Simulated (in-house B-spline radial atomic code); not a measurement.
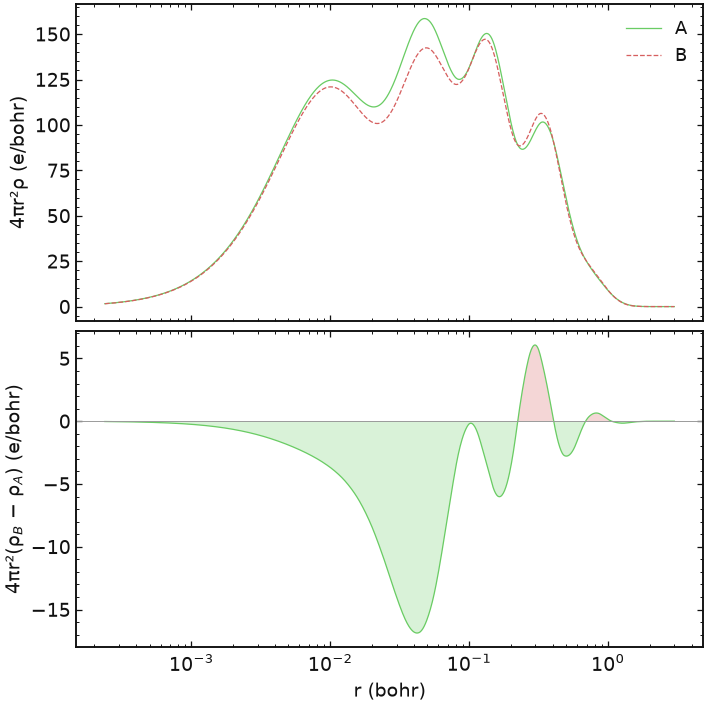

Two charge states of polonium were computed: Po¹⁷⁺ in [Kr] 4d10 4f14 5s2 5p5 (5p1/2: 2, 5p3/2: 3); Po¹⁸⁺ in [He] 2s2 2p5 3s1 3p6 3d10 4s2 4p6 4d10 4f14 5s2 5p6 (2p1/2: 1, 2p3/2: 4). Theory: Dirac-Hartree-Fock, average of configuration, Fermi nucleus, basis-set limit (computed with an in-house B-spline radial code).

The plot shows both radial densities and the radial density of run B less that of run A; on the logarithmic r axis, areas aren't charges.

**Which run is A and which is B? Where does the charge move?**

A is Po¹⁷⁺ in [Kr] 4d10 4f14 5s2 5p5 (5p1/2: 2, 5p3/2: 3); B is Po¹⁸⁺ in [He] 2s2 2p5 3s1 3p6 3d10 4s2 4p6 4d10 4f14 5s2 5p6 (2p1/2: 1, 2p3/2: 4). B holds 0.81 electrons more than A where the difference is positive (most at r = 0.30 bohr) and 1.8 electrons fewer where it is negative (most at r = 0.042 bohr), a net change of −1. The energy of B less that of A is 20.90 keV.

Time and hardware: of two timed runs behind this, the shorter took 0.85 s of wall time and the longer 0.9 s, on one thread (processor not recorded).
